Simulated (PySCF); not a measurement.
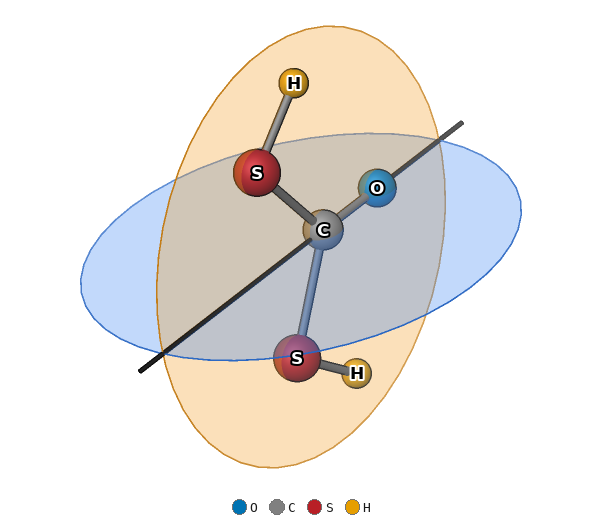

All proper rotation axes (lines) and mirror planes (discs) of the structure are drawn in. Distant atoms are faded towards the background colour. The computed structure is the end point of a PBE0-D4/def2-TZVP optimisation. No frequency run is at hand to confirm it as a minimum.

Q: Name the symmetry elements and the point group.

A: It has 1 C2 axis and 2 mirror planes. Point group C2v. The group has 4 operations. The geometry is achiral, and symmetry allows a dipole moment.

The PBE0-D4/def2-TZVP relaxation behind this (6 atoms in its input) took 53 s on 4 threads of Intel Xeon at 2.5 GHz. The host was shared with other jobs, which can slow a run.
